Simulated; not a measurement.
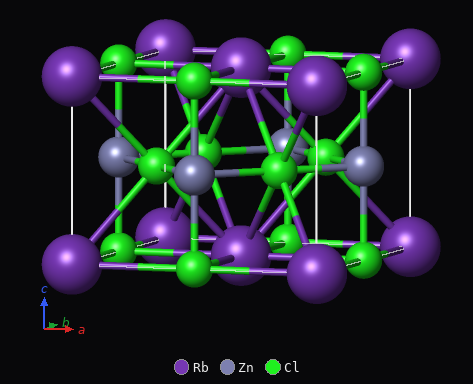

Crystal structure, ball-and-stick style, seen slightly off an axis. Lines trace the edges of the conventional unit cell.

RbZnCl$_{3}$, space group Cmmm (No. 65), a = 6.809 Å, b = 7.158 Å, c = 4.938 Å, α = 90.00°, β = 90.00°, γ = 90.00°. Source of the structure: a structure type filled with these elements by a generator (whether the compound takes this form wasn't checked). The cell was then strained or its atoms displaced on purpose. It went into a calculation with the program.

This one geometry was computed with an electronic-structure code (DFT, plane waves, PAW) at three levels of theory: r2SCAN, HSE06 and PBE. It was relaxed with r2SCAN and then strained.

Which level gives the highest pressure at this volume, and what does that say about its equilibrium volume?

Answer. Highest: PBE (1.7 GPa), which points to the largest equilibrium volume. Lowest, with the smallest volume: r2SCAN (0.1 GPa). Levels within 0.5 GPa of each other can't be told apart.

How does the band gap change with the level of theory?

Answer. PBE: a gap of 1.42 eV, indirect; r2SCAN: a gap of 2.07 eV, indirect; HSE06: a gap of 2.90 eV, indirect.

Collect the results in a table.

Answer.
| level | cutoff (eV) | k-mesh of the run's cell | gap (eV) | pressure (GPa) |
| --- | --- | --- | --- | --- |
| r2SCAN | 500 | 6×6×6 | 2.07 | 0.1 |
| HSE06 | 420 | 4×4×4 | 2.90 | 0.9 |
| PBE | 420 | 6×6×6 | 1.42 | 1.7 |

Gaps are taken on the k-mesh, the band path or extra points of each run.

Wall times with 5 atoms in the input: PBE single point, 5.2 s; r2SCAN single point, 13 s; HSE06 single point, 77 s. They ran on 2 threads (processor not recorded). Each time covers all that its run computed. The program was a development build.
